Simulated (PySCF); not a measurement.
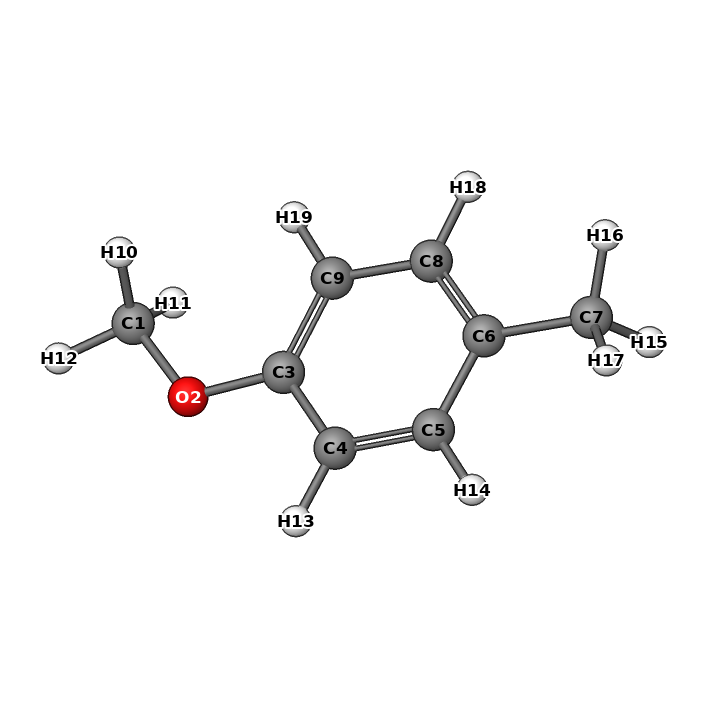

The questions are on isotropic NMR shieldings of the H atoms. The computed structure is the end point of a PBE0-D3(BJ)/def2-SVP optimisation. No frequency run is at hand to confirm it as a minimum. Properties computed with GIAO PBE0/pcSseg-1 NMR shielding, non-relativistic, IEF-PCM dimethylsulfoxide (PySCF 2.14.0).

List the isotropic NMR shieldings of the H atoms.

| atom | σ (ppm) |
| --- | --- |
| H10 | 27.61 |
| H11 | 27.60 |
| H12 | 27.12 |
| H13 | 24.17 |
| H14 | 23.83 |
| H15 | 28.64 |
| H16 | 28.96 |
| H17 | 28.97 |
| H18 | 23.79 |
| H19 | 24.34 |

Timing: the PBE0/pcSseg-1 NMR shielding run behind this (19 atoms in its input) needed 27 s (wall time) on one thread of AMD EPYC 7B13, with a peak memory of 1.1 GiB. The host was shared with other jobs.
